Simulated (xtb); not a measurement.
**Te3 (charge −1): property calculation**

System: Te3, charge −1, multiplicity 2.
Method: GFN2-xTB (xtb 6.7.1 later snapshot).

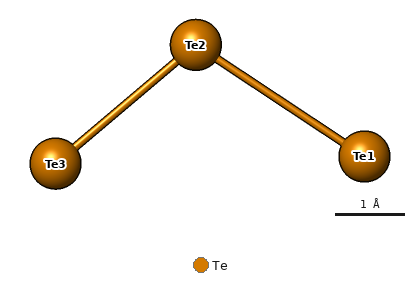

The input geometry (ball-and-stick view, seen at a tilt; atoms are numbered from 1 in the order of the input).

**Input (geo.gen)**
```
3 C
 Te
   1  1     -2.02182200     -1.05311800     -0.91363000
   2  1      0.33587000     -0.62919000      0.79789000
   3  1      1.47163000      1.64377000     -0.03984000
```

**File detailed.inp**
```
$chrg -1
$spin 1
$scc
   guess=gasteiger
$end
```

Run as:
```bash
xtb geo.gen --etemp 100 -I detailed.inp --fod --gfn2 --molden --dipole > out.txt 2> xtb.err
```

**What the program printed**
```
* xtb version 6.7.1
   ID    Z sym.   atoms
    1   52 Te     1-3

           -------------------------------------------------
          |                Calculation Setup                |
           -------------------------------------------------

          program call               : xtb geo.gen --etemp 100 -I detailed.inp --fod --gfn2 --molden --dipole
          coordinate file            : geo.gen
          omp threads                :                     1

using GFN CN
 sum q : -0.1000000D+01
 point charge moment (au)
     X       Y       Z
   0.1312   0.0378   0.0838  total (Debye):    0.407

           -------------------------------------------------
          |                 G F N 2 - x T B                 |
           -------------------------------------------------

      * Hamiltonian:
        H0-scaling (s, p, d)           1.850000    2.230000    2.230000
        zeta-weighting                 0.500000
      * Dispersion:
        s8                             2.700000
        a1                             0.520000
        a2                             5.000000
        s9                             5.000000
      * Repulsion:
        kExp                           1.500000    1.000000
        rExp                           1.000000
      * Coulomb:
        alpha                          2.000000
        third order                    shell-resolved
        anisotropic                    true
        a3                             3.000000
        a5                             4.000000
        cn-shift                       1.200000
        cn-exp                         4.000000
        max-rad                        5.000000

          ...................................................
          :                      SETUP                      :
          :.................................................:
          :  # basis functions                  30          :
          :  # atomic orbitals                  27          :
          :  # shells                            9          :
          :  # electrons                        19          :
          :  max. iterations                   250          :
          :  Hamiltonian                  GFN2-xTB          :
          :  restarted?                      false          :
          :  GBSA solvation                  false          :
          :  PC potential                    false          :
          :  electronic temp.          100.0000000     K    :
          :  accuracy                    1.0000000          :
          :  -> integral cutoff          0.2500000E+02      :
          :  -> integral neglect         0.1000000E-07      :
          :  -> SCF convergence          0.1000000E-05 Eh   :
          :  -> wf. convergence          0.1000000E-03 e    :
          :  Broyden damping             0.4000000          :
          :  net charge                         -1          :
          :  unpaired electrons                  1          :
          ...................................................

 iter      E             dE          RMSdq      gap      omega  full diag
   1     -8.9075522 -0.890755E+01  0.201E+01    1.85       0.0  T
   2      3.8051260  0.127127E+02  0.608E+01    0.36       1.0  T
   3     -7.3480557 -0.111532E+02  0.448E+01    1.38       1.0  T
   4     -8.5757380 -0.122768E+01  0.370E+01    1.58       1.0  T
   5     -8.4458218  0.129916E+00  0.378E+01    1.41       1.0  T
   6     -8.5220910 -0.762692E-01  0.364E+01    1.37       1.0  T
   7     -6.5079047  0.201419E+01  0.303E+01    1.20       1.0  T
   8     -6.2807149  0.227190E+00  0.342E+01    0.22       1.0  T
   9     -9.4385566 -0.315784E+01  0.165E+01    2.03       1.0  T
  10     -9.3564586  0.820979E-01  0.195E+01    2.05       1.0  T
  11     -9.2066840  0.149775E+00  0.284E+01    1.83       1.0  T
  12     -9.2072864 -0.602446E-03  0.284E+01    1.82       1.0  T
  13     -9.2522115 -0.449251E-01  0.404E+01    1.84       1.0  T
  14     -9.3409796 -0.887680E-01  0.361E+01    1.81       1.0  T
  15     -9.1366021  0.204377E+00  0.408E+01    1.80       1.0  T
  16     -9.1365984  0.362226E-05  0.478E+01    1.73       1.0  T
  17     -9.3737607 -0.237162E+00  0.338E+01    1.86       1.0  T
  18     -9.3653520  0.840870E-02  0.192E+01    1.93       1.0  T
  19     -9.0643517  0.301000E+00  0.933E+00    1.98       1.0  T
  20     -9.1268278 -0.624761E-01  0.812E+00    2.03       1.0  T
  21     -9.1260031  0.824707E-03  0.814E+00    2.03       1.0  T
  22     -9.1808518 -0.548487E-01  0.804E+00    2.05       1.0  T
  23     -9.2958654 -0.115014E+00  0.723E+00    2.09       1.0  T
  24     -9.4360041 -0.140139E+00  0.506E+00    2.11       1.0  T
  25     -9.4363194 -0.315334E-03  0.370E+00    2.10       1.0  T
  26     -9.4255653  0.107541E-01  0.381E+00    2.07       1.0  T
  27     -9.4275062 -0.194089E-02  0.364E+00    2.08       1.0  T
  28     -9.4395377 -0.120315E-01  0.304E+00    2.09       1.0  T
  29     -9.4557867 -0.162490E-01  0.187E+00    2.11       1.0  T
  30     -9.4571216 -0.133488E-02  0.126E+00    2.13       1.0  T
  31     -9.4573823 -0.260756E-03  0.983E-01    2.13       1.0  T
  32     -9.4581682 -0.785826E-03  0.651E-01    2.14       1.0  T
  33     -9.4581913 -0.231934E-04  0.404E-01    2.14       1.0  T
  34     -9.4582231 -0.317718E-04  0.246E-01    2.14       1.0  T
  35     -9.4582181  0.500104E-05  0.194E-01    2.14       1.0  T
  36     -9.4582210 -0.286524E-05  0.155E-01    2.14       1.0  T
  37     -9.4582266 -0.557935E-05  0.731E-02    2.14       1.0  T
  38     -9.4582280 -0.143086E-05  0.381E-02    2.14       1.5  T
  39     -9.4582284 -0.408417E-06  0.131E-02    2.14       4.4  T
  40     -9.4582285 -0.512508E-07  0.218E-03    2.14      26.5  T
  41     -9.4582285 -0.248097E-08  0.142E-03    2.14      40.6  T
  42     -9.4582285 -0.922395E-09  0.640E-04    2.14      90.2  T
  43     -9.4582285  0.928502E-11  0.428E-04    2.14     135.0  T

   *** convergence criteria satisfied after 43 iterations ***

         #    Occupation            Energy/Eh            Energy/eV
      -------------------------------------------------------------
         1        2.0000           -0.5139145             -13.9843
       ...           ...                  ...                  ...
         4        2.0000           -0.1140073              -3.1023
         5        2.0000           -0.1000077              -2.7213
         6        2.0000           -0.0857710              -2.3339
         7        2.0000           -0.0480041              -1.3063
         8        2.0000           -0.0454984              -1.2381
         9        2.0000           -0.0425969              -1.1591
        10        1.0000           -0.0239297              -0.6512 (HOMO)
        11                          0.0547671               1.4903 (LUMO)
        12                          0.1014103               2.7595
        13                          0.3053923               8.3101
        14                          0.3332522               9.0683
        15                          0.3396645               9.2427
       ...                                ...                  ...
        27                          1.2181298              33.1470
      -------------------------------------------------------------
                  HL-Gap            0.0786969 Eh            2.1415 eV
             Fermi-level           -0.0089223 Eh           -0.2428 eV

 SCC (total)                   0 d,  0 h,  0 min,  0.007 sec
 SCC setup                      ...        0 min,  0.000 sec (  0.706%)
 Dispersion                     ...        0 min,  0.000 sec (  0.217%)
 classical contributions        ...        0 min,  0.000 sec (  0.049%)
 integral evaluation            ...        0 min,  0.001 sec (  7.458%)
 iterations                     ...        0 min,  0.006 sec ( 82.274%)
 molecular gradient             ...        0 min,  0.001 sec (  8.535%)
 printout                       ...        0 min,  0.000 sec (  0.633%)

         :::::::::::::::::::::::::::::::::::::::::::::::::::::
         ::                     SUMMARY                     ::
         :::::::::::::::::::::::::::::::::::::::::::::::::::::
         :: total energy              -9.452028764957 Eh    ::
         :: gradient norm              0.054809771564 Eh/a0 ::
         :: HOMO-LUMO gap              2.141450429120 eV    ::
         ::.................................................::
         :: SCC energy                -9.458228374250 Eh    ::
         :: -> isotropic ES            0.154183062674 Eh    ::
         :: -> anisotropic ES         -0.008096516371 Eh    ::
         :: -> anisotropic XC         -0.015116427190 Eh    ::
         :: -> dispersion             -0.003956523942 Eh    ::
         :: repulsion energy           0.006199609293 Eh    ::
         :: add. restraining           0.000000000000 Eh    ::
         :: total charge              -1.000000000000 e     ::
         :::::::::::::::::::::::::::::::::::::::::::::::::::::

           -------------------------------------------------
          |                Property Printout                |
           -------------------------------------------------

    * Orbital Energies and Occupations

         #    Occupation            Energy/Eh            Energy/eV
      -------------------------------------------------------------
         1        2.0000           -0.5139145             -13.9843
         2        2.0000           -0.4755916             -12.9415
         3        2.0000           -0.4624387             -12.5836
         4        2.0000           -0.1140073              -3.1023
         5        2.0000           -0.1000077              -2.7213
         6        2.0000           -0.0857710              -2.3339
         7        2.0000           -0.0480041              -1.3063
         8        2.0000           -0.0454984              -1.2381
         9        2.0000           -0.0425969              -1.1591
        10        1.0000           -0.0239297              -0.6512 (HOMO)
        11                          0.0547671               1.4903 (LUMO)
        12                          0.1014103               2.7595
        13                          0.3053923               8.3101
        14                          0.3332522               9.0683
        15                          0.3396645               9.2427
        16                          0.3457276               9.4077
        17                          0.3473021               9.4506
        18                          0.3534483               9.6178
        19                          0.3747407              10.1972
        20                          0.3852841              10.4841
        21                          0.3951746              10.7532
       ...                                ...                  ...
        27                          1.2181298              33.1470
      -------------------------------------------------------------
                  HL-Gap            0.0786969 Eh            2.1415 eV
             Fermi-level           -0.0089223 Eh           -0.2428 eV

     #   Z          covCN         q      C6AA      α(0)
     1  52          0.845    -0.391   461.851    40.054
     2  52          1.801    -0.244   441.659    38.846
     3  52          0.956    -0.365   459.567    39.952

 Mol. C6AA /au·bohr⁶  :       4088.782941
 Mol. C8AA /au·bohr⁸  :     415043.386213
 Mol. α(0) /au        :        118.852133

NFOD :     0.0000

 Loewdin FODpop      n(s)   n(p)   n(d)
     1      0.0000   0.000  0.000  0.000
     2      0.0000   0.000  0.000  0.000
     3      0.0000   0.000  0.000  0.000

Wiberg/Mayer (AO) data.
largest (>0.10) Wiberg bond orders for each atom

 ---------------------------------------------------------------------------
     #   Z sym  total        # sym  WBO       # sym  WBO       # sym  WBO
 ---------------------------------------------------------------------------
     1  52      1.330 --     2      1.084     3      0.245
     2  52      2.296 --     3      1.212     1      1.084
     3  52      1.457 --     2      1.212     1      0.245
 ---------------------------------------------------------------------------

Topologies differ in total number of bonds
Writing topology from bond orders to xtbtopo.mol

MOs/occ written to file <molden.input>

molecular dipole:
                 x           y           z       tot (Debye)
 q only:        0.322      -0.067       0.334
   full:        0.881      -0.594       1.245       4.160
molecular quadrupole (traceless):
                xx          xy          yy          xz          yz          zz
 q only:       -5.056      -8.911      -0.243      -4.100      -1.228       5.299
  q+dip:       -9.275     -17.457      -1.441      -6.446      -2.591      10.716
   full:       -7.769     -14.235      -1.028      -5.178      -2.468       8.797

 cube_pthr     :   0.050
 cube_step     :   0.400
 cube_boundoffset     :   3.000
 non-zero P (%):   0.000   nmat:       0
 Grid Boundaries (x y z) :
   5.7809776567751783        6.1062751118673413        4.5077935775734037
  -6.8206898527323476       -4.9901045969080293       -4.7265104792369730
 Total # of points       21504
 writing fod.cub
 N    (numint) :  0.000
cpu  time for cube

           -------------------------------------------------
          | TOTAL ENERGY               -9.452028764957 Eh   |
          | GRADIENT NORM               0.054809771564 Eh/α |
          | HOMO-LUMO GAP               2.141450429120 eV   |
           -------------------------------------------------

------------------------------------------------------------------------
------------------------------------------------------------------------
 total:
 *  cpu-time:     0 d,  0 h,  0 min,  0.021 sec
 * ratio c/w:     1.000 speedup
 SCF:
 *  cpu-time:     0 d,  0 h,  0 min,  0.007 sec
 * ratio c/w:     1.000 speedup
```

**File fod**
```
0.00000000
    0.00000000
    0.00000000
```

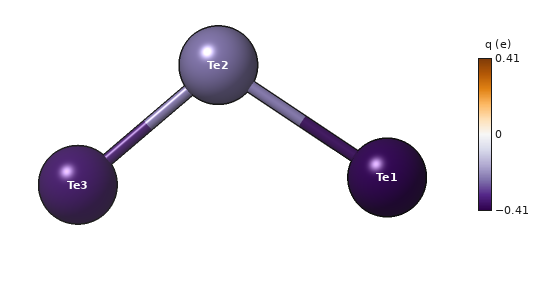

Mulliken charges, as the colour of each atom (ball-and-stick view, seen on its broad side; atoms are numbered from 1 in the order of the input). By element: Te −0.39 to −0.24 e.

**Results in brief**

| quantity | value |
| --- | --- |
| outcome | converged |
| electrons treated | 19 |
| total energy | −9.452029 hartree |
| dispersion energy | −0.003957 hartree |
| basis functions | 30 |
| hardware | 1 thread of Arm Neoverse V2, 128 GiB of memory available, shared host |
| peak memory | 0.077 GiB |

Settings chosen away from the usual ones: method = gfn2-xtb; task = fod; x = {"guess": "gasteiger", "etemp": 100}; geo = {"stretch": [1, 0, 1.1]}; partner = stretched.
